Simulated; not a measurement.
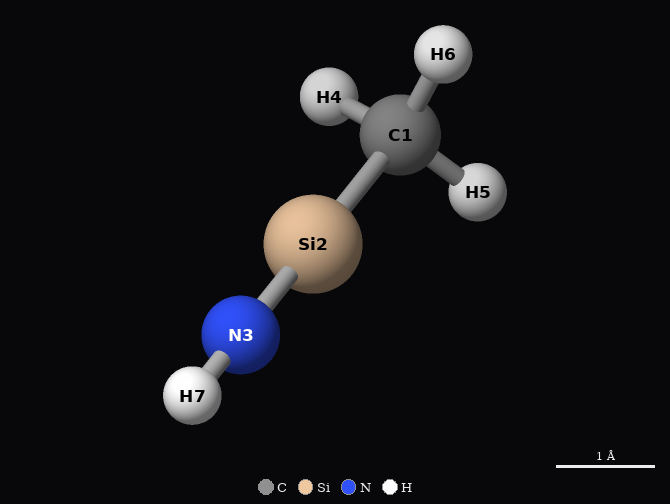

Atoms carry their numbers in the input. The species has charge +1 and is a spin singlet. Computed geometry: PBE-D4/def2-SVP optimisation. No frequency run is at hand to confirm it as a minimum.

Estimate the angles Si2–C1–H4, H4–C1–H5, C1–Si2–N3, Si2–N3–H7.

```
    angle  degrees
Si2–C1–H4    108.1
 H4–C1–H5    110.8
C1–Si2–N3    179.9
Si2–N3–H7    179.8
```

The run behind this (7 atoms in its input) took 12 s of wall time on 2 threads of Intel Xeon Platinum 8259CL. The host was shared, and the program was a development build.
